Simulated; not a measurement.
Cl$_{2}$GaH$_{3}$O

Input

```
crystal:
  periodic: [false, false, false]
  atoms:
    - {symbol: Ga, position_ang: [-0.833404, -0.032108, 0.362529]}
    - {symbol: O, position_ang: [1.232265, 0.081476, -0.103552]}
    - {symbol: Cl, position_ang: [-1.357045, -0.099131, -1.751202]}
    - {symbol: Cl, position_ang: [-1.151681, 1.898116, 1.249182]}
    - {symbol: H, position_ang: [1.732226, -0.717420, 0.097109]}
    - {symbol: H, position_ang: [-0.880057, -1.333475, 1.208988]}
    - {symbol: H, position_ang: [1.257595, 0.202542, -1.062953]}
basis:
  gaussian: {orbitals: def2-TZVPP}
hamiltonian: {xc: pbe0, dispersion: d4}
output: {orbitals: {seedname: orbitals}}
```

Launched as:

```sh
dft run in.yaml --threads 4 --pin off --events-out ev --progress --plain --max-ram 9574MiB
```

The product side of a reaction path; geometry: PBE0-D4/def2-TZVP.

Method: RKS PBE0-D4/def2-TZVPP.

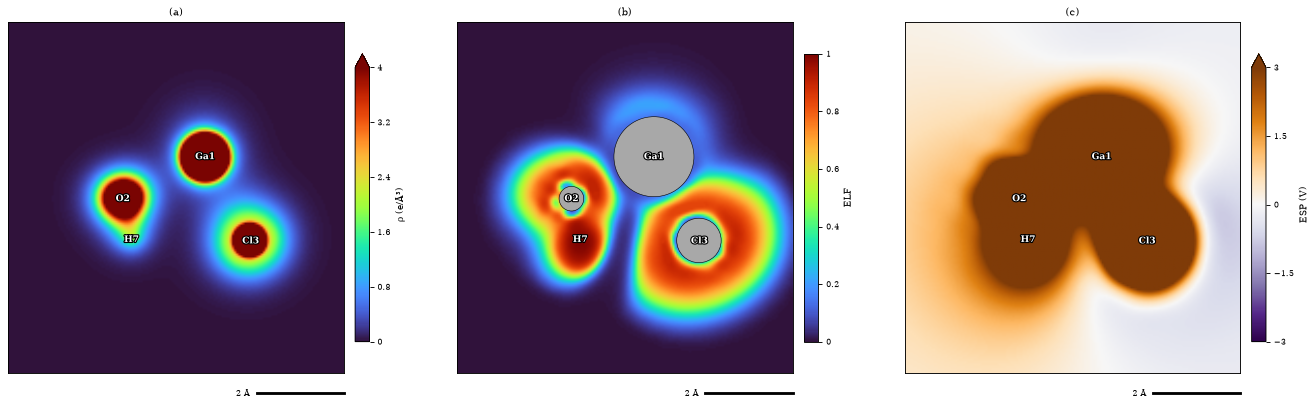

Figure 1. (a) total electron density; (b) electron localisation function; (c) electrostatic potential on the plane of atoms O2, Ga1 and Cl3. Grey discs cover the atomic cores in the ELF map.

Interpret the plot.

Answer. The plane passes through Ga, O, Cl and H nuclei. Ga–O (2.12 Å): ρ at the midpoint is about 0.41 e/Å³; the ELF peaks at about 0.90 in the valence shell of O, 0.6 Å from its nucleus, and is about 0.20 at the midpoint. O–H (0.97 Å): ρ at the midpoint is about 3.9 e/Å³; the ELF climbs to about 1 towards the hydrogen, as it does in any bond to H; a covalent bond by its length. The ELF also peaks beside Cl3 and O2, away from the bonds: lone-pair regions. In this plane, outside the dense part of the molecule, the potential is most negative (−0.8 V) near Cl3.

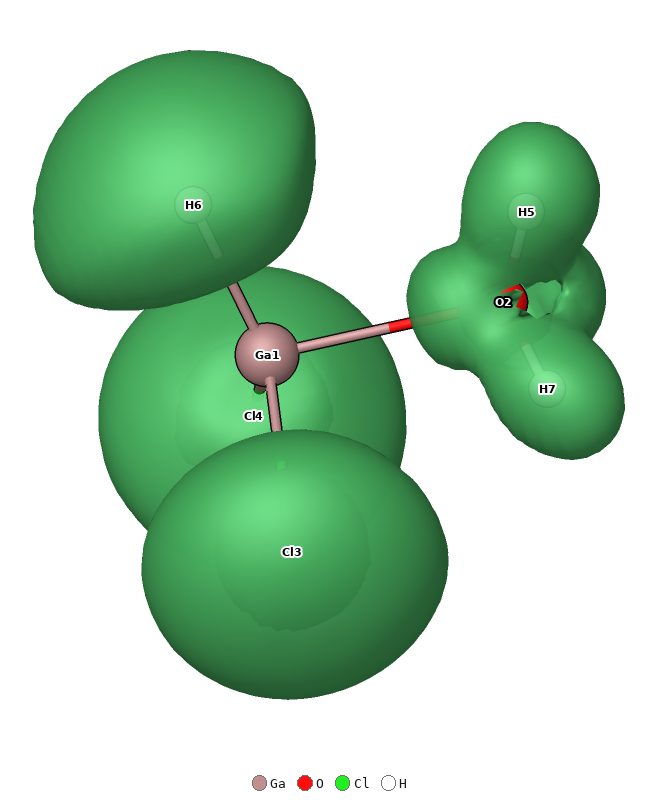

Figure 2. Isosurface of the ELF at 0.75 (green), seen at a tilt. Only the valence region is drawn (cores and ρ < 0.01 e/Å³ removed).

Where are the electrons localised?

Answer. The ELF exceeds this value in one region around a hydrogen nucleus, two regions wrapped around Cl (the valence shell of each) and one joined region spread over several atoms (H, O), in which their bonds and any lone pairs are merged. Along the contacts the grid gives the following. Ga–Cl (2.15 Å): the ELF peaks at about 0.85 in the valence shell of Cl, 0.8 Å from its nucleus, and is about 0.55 at the midpoint.

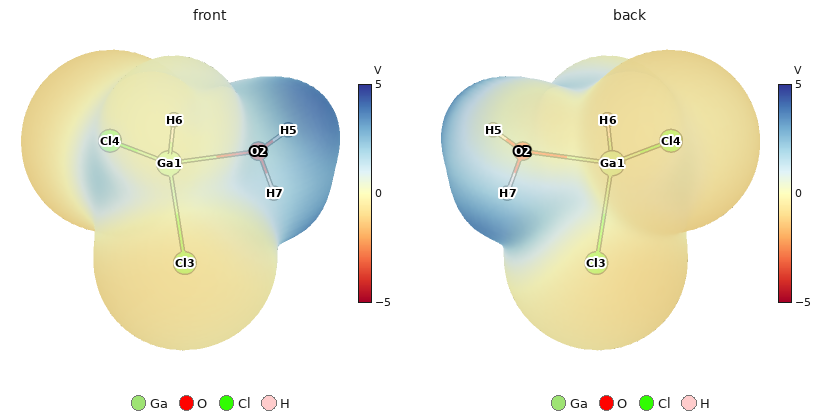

Figure 3. The molecular electrostatic potential painted on the density surface at 0.002 e/bohr³, seen from the front and from behind; red is negative and blue positive.

Describe the electrostatic potential map.

Answer. The most negative region (about −1.0 V) lies over Cl4, the most positive (about +4.0 V) over H5.

The PBE0-D4/def2-TZVPP run behind this (7 atoms in its input) needed 3 s on 4 threads of Arm Neoverse V2. The host was shared, and the program was a development build.
